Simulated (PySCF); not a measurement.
# C3H8ClGa: NMR shifts at several levels of theory, part 2 of 2

PySCF 2.14.0. Atoms count from 0. Earlier steps stand in the parts before.

**9. Nuclear shieldings: wB97X-D/pcSseg-1**

Job settings and geometry (Å):

```
{"job": {"kind": "nmr", "xc": "wB97X-D", "basis": "pcSseg-1", "pop": false}, "charge": 0, "multiplicity": 1}
C      0.445175    -1.136327    -0.800848
C     -0.117427     0.232559    -0.434282
C     -1.432323     0.120385     0.341628
Ga     1.164995     1.295187     0.627709
Cl     2.422755     0.096310     1.929953
H      0.715597    -1.712533     0.098183
H     -0.296904    -1.727866    -1.365236
H      1.351153    -1.064300    -1.422729
H     -0.305688     0.811728    -1.355914
H     -2.185969    -0.432064    -0.246622
H     -1.299716    -0.430520     1.287671
H     -1.869384     1.102578     0.585366
H      1.412040     2.835315     0.752865
```

With the program's defaults for keys left out, this is: GIAO wB97X-D/pcSseg-1 NMR shielding, non-relativistic, gas phase.

The program printed:

```text
coarse grid: 49048 points
cycle   1  E = -2503.9371814861  dE = -2.756e-01  |g| = 9.491e-01  |ddm| = 3.085e+00
cycle   2  E = -2503.9374237242  dE = -2.422e-04  |g| = 9.880e-01  |ddm| = 1.073e+00
cycle   3  E = -2504.0316139894  dE = -9.419e-02  |g| = 5.643e-02  |ddm| = 5.488e-01
cycle   4  E = -2504.0319487067  dE = -3.347e-04  |g| = 2.053e-02  |ddm| = 5.803e-02
cycle   5  E = -2504.0320488055  dE = -1.001e-04  |g| = 3.207e-03  |ddm| = 2.140e-02
cycle   6  E = -2504.0320539752  dE = -5.170e-06  |g| = 6.863e-04  |ddm| = 9.140e-03
final grid: 101640 points
cycle   7  E = -2504.0317260962  dE = -1.631e-06  |g| = 7.302e-04  |ddm| = 2.825e-03
cycle   8  E = -2504.0317261639  dE = -6.776e-08  |g| = 4.643e-04  |ddm| = 9.533e-04
cycle   9  E = -2504.0317261873  dE = -2.337e-08  |g| = 1.271e-04  |ddm| = 3.201e-04
cycle  10  E = -2504.0317261895  dE = -2.183e-09  |g| = 3.807e-05  |ddm| = 1.201e-04
cycle  11  E = -2504.0317261899  dE = -3.911e-10  |g| = 8.580e-06  |ddm| = 6.414e-05
converged SCF energy = -2504.0317261899

GIAO shielding tensors (ppm)
atom      isotropic    diamagn.    paramagn.     s11        s22        s33       span
  0 C      164.817     246.497     -81.680    151.514    159.979    182.959     31.446
  1 C      161.855     250.216     -88.360    149.375    164.181    172.010     22.635
  2 C      167.519     246.579     -79.060    155.293    160.945    186.319     31.027
  3 Ga    1201.719    2638.225   -1436.506    976.663   1219.342   1409.151    432.488
  4 Cl     867.052    1149.251    -282.199    569.910    920.825   1110.420    540.510
  5 H       29.762      30.413      -0.650     24.716     30.336     34.235      9.518
  6 H       30.269      29.710       0.559     25.729     27.638     37.441     11.712
  7 H       30.197      29.666       0.531     25.628     27.882     37.079     11.451
  8 H       30.252      31.716      -1.464     26.875     27.740     36.142      9.268
  9 H       30.137      29.489       0.649     25.865     27.172     37.375     11.511
 10 H       30.377      30.220       0.157     25.722     29.666     35.742     10.020
 11 H       30.157      29.447       0.710     25.144     28.023     37.304     12.161
 12 H       25.385      27.087      -1.702     19.322     19.830     37.004     17.681
```

Run time: 19 s. Hardware: 1 thread of Arm Neoverse V2, shared host; peak memory 0.92 GiB.

Key values: δ C1 22.7, C0 18.4, Ga3 513, Cl4 72, H12 5.99, H5 1.23 ppm (means over like atoms).

**10. NMR shieldings: LC-wPBE/pcSseg-1**

The job, as its differences from that of step 9:

```diff
@@ -1,2 +1,2 @@
-{"job": {"kind": "nmr", "xc": "wB97X-D", "basis": "pcSseg-1", "pop": false}, "charge": 0, "multiplicity": 1}
+{"job": {"kind": "nmr", "xc": "LC-wPBE", "basis": "pcSseg-1", "pop": false}, "charge": 0, "multiplicity": 1}
 C      0.445175    -1.136327    -0.800848
```

With the program's defaults for keys left out, this is: GIAO LC-wPBE/pcSseg-1 NMR shielding, non-relativistic, gas phase.

The program printed:

```text
coarse grid: 49048 points
cycle   1  E = -2503.4629249656  dE = -2.195e-01  |g| = 1.036e+00  |ddm| = 3.076e+00
cycle   2  E = -2503.4761936456  dE = -1.327e-02  |g| = 1.038e+00  |ddm| = 1.036e+00
cycle   3  E = -2503.5657571410  dE = -8.956e-02  |g| = 6.213e-02  |ddm| = 5.085e-01
cycle   4  E = -2503.5663788701  dE = -6.217e-04  |g| = 2.038e-02  |ddm| = 7.357e-02
cycle   5  E = -2503.5664851732  dE = -1.063e-04  |g| = 4.752e-03  |ddm| = 2.490e-02
cycle   6  E = -2503.5664954272  dE = -1.025e-05  |g| = 8.727e-04  |ddm| = 1.159e-02
cycle   7  E = -2503.5664958626  dE = -4.354e-07  |g| = 3.494e-04  |ddm| = 2.335e-03
final grid: 101640 points
cycle   8  E = -2503.5664041746  dE = -1.292e-07  |g| = 3.350e-04  |ddm| = 1.280e-03
cycle   9  E = -2503.5664041943  dE = -1.972e-08  |g| = 2.252e-04  |ddm| = 4.187e-04
cycle  10  E = -2503.5664042055  dE = -1.118e-08  |g| = 2.397e-05  |ddm| = 1.549e-04
cycle  11  E = -2503.5664042060  dE = -5.271e-10  |g| = 1.520e-05  |ddm| = 7.549e-05
converged SCF energy = -2503.5664042060

GIAO shielding tensors (ppm)
atom      isotropic    diamagn.    paramagn.     s11        s22        s33       span
  0 C      170.519     246.328     -75.808    158.062    166.113    187.383     29.322
  1 C      170.825     249.945     -79.120    159.958    173.524    178.995     19.037
  2 C      173.097     246.384     -73.287    161.344    167.260    190.686     29.342
  3 Ga    1203.767    2637.729   -1433.961    976.676   1207.791   1426.835    450.159
  4 Cl     903.266    1149.111    -245.845    630.836    948.999   1129.963    499.126
  5 H       29.764      30.253      -0.489     24.552     30.194     34.547      9.995
  6 H       30.245      29.662       0.583     25.449     27.567     37.718     12.269
  7 H       30.222      29.644       0.578     25.476     27.805     37.385     11.908
  8 H       30.314      31.725      -1.410     26.703     27.516     36.724     10.021
  9 H       30.122      29.441       0.680     25.602     27.117     37.646     12.044
 10 H       30.362      30.086       0.276     25.503     29.573     36.010     10.508
 11 H       30.194      29.432       0.762     24.973     27.975     37.635     12.662
 12 H       25.564      26.945      -1.381     19.445     20.021     37.226     17.780
```

It took 24 s on 1 thread of Arm Neoverse V2, shared host; peak memory 0.91 GiB.

Key values: δ C1 17.7, C0 16.8, Ga3 502, Cl4 44, H12 5.76, H5 1.17 ppm (means over like atoms).

**11. NMR shieldings: PBE0/6-31G**

The job, as its differences from that of step 10:

```diff
@@ -1,2 +1,2 @@
-{"job": {"kind": "nmr", "xc": "LC-wPBE", "basis": "pcSseg-1", "pop": false}, "charge": 0, "multiplicity": 1}
+{"job": {"kind": "nmr", "xc": "PBE0", "basis": "6-31G", "pop": true}, "charge": 0, "multiplicity": 1}
 C      0.445175    -1.136327    -0.800848
```

With the program's defaults for keys left out, this is: GIAO PBE0/6-31G NMR shielding, non-relativistic, gas phase.

The program printed:

```text
coarse grid: 49048 points
cycle   1  E = -2503.2255914248  dE = -2.845e-01  |g| = 4.310e-01  |ddm| = 3.129e+00
cycle   2  E = -2503.2034089618  dE =  2.218e-02  |g| = 5.302e-01  |ddm| = 1.299e+00
cycle   3  E = -2503.2857269253  dE = -8.232e-02  |g| = 3.281e-02  |ddm| = 6.967e-01
cycle   4  E = -2503.2858725402  dE = -1.456e-04  |g| = 1.525e-02  |ddm| = 3.847e-02
cycle   5  E = -2503.2859142976  dE = -4.176e-05  |g| = 2.883e-03  |ddm| = 1.565e-02
cycle   6  E = -2503.2859167513  dE = -2.454e-06  |g| = 8.053e-04  |ddm| = 4.343e-03
final grid: 101640 points
cycle   7  E = -2503.2859103936  dE =  6.937e-08  |g| = 1.017e-03  |ddm| = 2.282e-03
cycle   8  E = -2503.2859101987  dE =  1.949e-07  |g| = 1.323e-03  |ddm| = 2.661e-03
cycle   9  E = -2503.2859106446  dE = -4.459e-07  |g| = 7.105e-05  |ddm| = 1.532e-03
cycle  10  E = -2503.2859106454  dE = -7.753e-10  |g| = 3.893e-06  |ddm| = 5.988e-05
converged SCF energy = -2503.2859106454

GIAO shielding tensors (ppm)
atom      isotropic    diamagn.    paramagn.     s11        s22        s33       span
  0 C      179.971     245.233     -65.263    166.199    175.611    198.101     31.902
  1 C      174.865     240.288     -65.422    160.462    177.623    186.512     26.050
  2 C      182.313     245.621     -63.308    169.242    176.369    201.328     32.085
  3 Ga    1604.614    2632.195   -1027.581   1410.485   1610.230   1793.126    382.642
  4 Cl     871.992    1148.349    -276.358    561.952    908.580   1145.443    583.491
  5 H       30.869      29.383       1.486     25.757     31.248     35.601      9.843
  6 H       31.430      29.532       1.897     26.721     28.984     38.584     11.862
  7 H       31.464      29.565       1.898     26.744     29.173     38.473     11.729
  8 H       31.201      30.118       1.083     27.683     28.440     37.480      9.797
  9 H       31.262      29.441       1.821     26.859     28.461     38.464     11.605
 10 H       31.567      29.506       2.060     26.835     30.722     37.143     10.307
 11 H       31.499      29.600       1.899     26.286     29.427     38.783     12.497
 12 H       25.452      28.046      -2.593     19.036     20.029     37.292     18.255
```

It took 7.6 s on 1 thread of Arm Neoverse V2, shared host; peak memory 0.5 GiB.

Key values: δ C1 24.7, C0 18.4, Ga3 438, Cl4 59, H12 7.16, H8 1.41 ppm (means over like atoms).

**12. Comparing the runs: NMR shifts**

Shifts (ppm), means over like atoms, with basis size and wall time:

| run | C1 | C0 | H12 | H5 | H8 | Ga3 | Cl4 | functions | time |
| --- | --- | --- | --- | --- | --- | --- | --- | --- | --- |
| PBE0/pcSseg-1 | 24.4 | 18.5 | 6.06 | 1.25 | 1.22 | 490 | 83 | 156 | 14 s |
| mPW1PW91/pcSseg-1 | 24.6 | 18.6 | 6.04 | 1.25 | 1.21 | 488 | 79 | 156 | 14 s |
| WP04/pcSseg-1 | 28.4 | 20.2 | 5.36 | 1.22 | 1.16 | 411 | 42 | 156 | 14 s |
| B97-2/pcSseg-1 | 25.0 | 18.9 | 5.99 | 1.26 | 1.22 | 474 | 74 | 156 | 14 s |
| BHandHLYP/pcSseg-1 | 21.6 | 18.5 | 5.73 | 1.24 | 1.00 | 464 | 50 | 156 | 14 s |
| CAM-B3LYP/pcSseg-1 | 24.2 | 18.2 | 6.04 | 1.24 | 1.16 | 519 | 82 | 156 | 19 s |
| wB97X-D/pcSseg-1 | 22.7 | 18.4 | 5.99 | 1.23 | 1.13 | 513 | 72 | 156 | 19 s |
| LC-wPBE/pcSseg-1 | 17.7 | 16.8 | 5.76 | 1.17 | 1.01 | 502 | 44 | 156 | 24 s |
| PBE0/6-31G | 24.7 | 18.4 | 7.16 | 1.26 | 1.41 | 438 | 59 | 83 | 7.6 s |

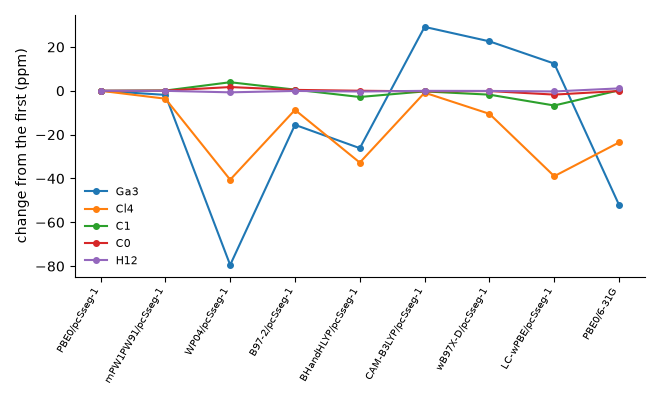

How five of the tabulated atoms move from run to run.

**13. Results**

The summary covers parts 1 to 2.

| quantity | value |
| --- | --- |
| point group | C1 |
| rotational constants (main isotopes) | 3.64, 1.65, 1.38 GHz |
| 13C shifts against TMS (PBE0/pcSseg-1, means over atoms taken as alike) | 24.4, 18.5 ppm |
| 1H shifts against TMS (PBE0/pcSseg-1, means over atoms taken as alike) | 6.06, 1.25, 1.22 ppm |
| 71Ga shifts against GaH4- (PBE0/pcSseg-1) | 490 ppm |
| 35Cl shifts against HCl (PBE0/pcSseg-1) | 83 ppm |
| range of the shift of Ga3 | 411 to 519 ppm |

**Reading.** Single values in the summary come from the first run of each kind that ended normally (PBE0/pcSseg-1), which need not be the best level. Relaxing lowered the energy by 0.342 eV in 11 steps; the close pair that moved most is C1–Ga3, from 2.113 to 1.975 Å. At PBE0/pcSseg-1: Shielding is most anisotropic at Cl4 (span 547 ppm, paramagnetic term -289 ppm). Across the 9 runs the shift of Ga3 moves most, between 411 (WP04/pcSseg-1) and 519 ppm (CAM-B3LYP/pcSseg-1). Part of that comes from the computed reference. Spin-orbit coupling is left out, which matters for shieldings and couplings at and beside the heavy atoms.
